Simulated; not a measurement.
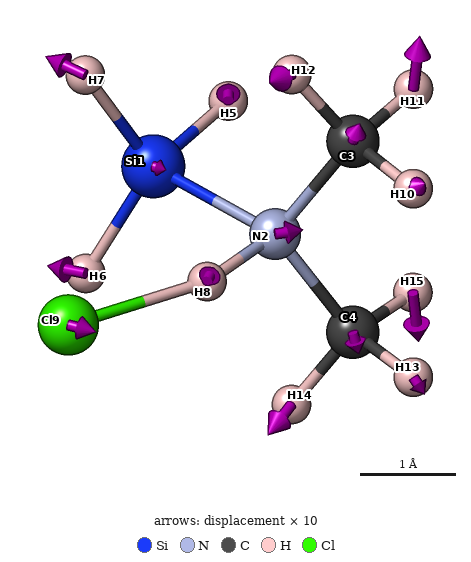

This is a constrained relaxation of C₂H₁₀ClNSi. The starting structure is drawn; purple arrows show the displacements, 10 times their true length. The two geometries are superimposed by the best rigid fit.

The picture is a ball-and-stick view, seen at a tilt.

The reaction that was planned forms Si1–Cl9, N2–H8 and breaks Si1–N2, H8–Cl9 (atoms numbered from 1 in input order).

Level of theory: RKS PBE0-D4/def2-SVP.

Input
```yaml
crystal:
  periodic: [false, false, false]
  atoms:
    - {symbol: Si, position_ang: [0.429900, 1.337600, 0.856500]}
    - {symbol: N, position_ang: [0.026400, -0.202500, -0.034900]}
    - {symbol: C, position_ang: [0.383400, -0.204800, -1.445400]}
    - {symbol: C, position_ang: [-1.328300, -0.691700, 0.171300]}
    - {symbol: H, position_ang: [-0.448600, 2.329400, 0.214200]}
    - {symbol: H, position_ang: [0.028300, 1.118000, 2.230900]}
    - {symbol: H, position_ang: [1.818800, 1.616000, 0.552000]}
    - {symbol: H, position_ang: [0.758500, -0.892600, 0.536500]}
    - {symbol: Cl, position_ang: [1.919300, -1.314800, 1.660700]}
    - {symbol: H, position_ang: [0.251500, -1.202400, -1.865700]}
    - {symbol: H, position_ang: [-0.237500, 0.497400, -2.006500]}
    - {symbol: H, position_ang: [1.427200, 0.078400, -1.554700]}
    - {symbol: H, position_ang: [-1.442700, -1.681800, -0.271400]}
    - {symbol: H, position_ang: [-1.526200, -0.767700, 1.237200]}
    - {symbol: H, position_ang: [-2.060100, -0.018400, -0.280700]}
basis:
  gaussian: {orbitals: def2-SVP}
hamiltonian: {xc: pbe0, dispersion: d4}
relax: {f_tol: 0.04, max_steps: 150, escape_saddle: false, constraints: [{distance: [0, 8]}, {distance: [1, 7]}, {distance: [0, 1]}, {distance: [7, 8]}]}
```

Launched with:
```bash
dft run in.yaml --threads 8 --pin off --events-out ev --progress --plain --max-ram 19148MiB
```

What did the optimiser do to the structure, and how much energy did it gain?

Over 2 geometry steps the energy falls by 6.33 kJ/mol. Largest force component left free by the constraints: 0.63 eV/Å at the start, 0.036 eV/Å at the end. The largest moves after the best rigid fit, 0.066 Å, are those of H11 and H15. Largest moves by element: H 0.066 Å, Cl 0.032 Å, N 0.031 Å, C 0.027 Å, Si 0.016 Å. Some distances before and after: Si1–H6 1.449 → 1.480 Å, Si1–H5 1.472 → 1.500 Å, C3–H10 1.091 → 1.100 Å, N2–C4 1.455 → 1.464 Å. Bond angles that change, for instance: N2–H8–Cl9 157.4° → 160.4°, H6–Si1–H7 119.6° → 116.6°, C3–N2–C4 111.4° → 114.0°. The run took 14 s on 8 threads of Intel Xeon @ 2.50GHz (shared host).
